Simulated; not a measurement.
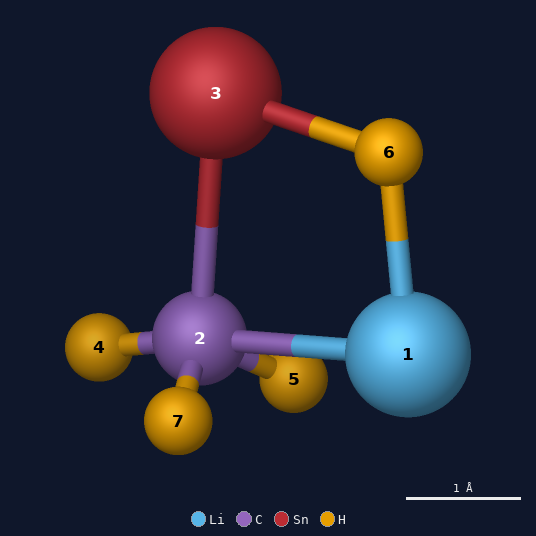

Atoms carry their numbers in the input. Charge +1, singlet. The computed structure is the end point of a PBE0-D4/def2-TZVP optimisation. No frequency run is at hand to confirm it as a minimum.

Which atoms are bonded, and how long are the bonds?

| bond | length (Å) |
| --- | --- |
| Li1–C2 | 2.216 |
| Li1–H6 | 1.812 |
| C2–Sn3 | 2.250 |
| C2–H4 | 1.090 |
| C2–H5 | 1.103 |
| C2–H7 | 1.103 |
| Sn3–H6 | 1.856 |

Cost: the PBE0-D4/def2-TZVP run behind this (7 atoms in its input) took 18 s on 2 threads of Arm Neoverse V1. The host was shared with other jobs. The program was a development build.
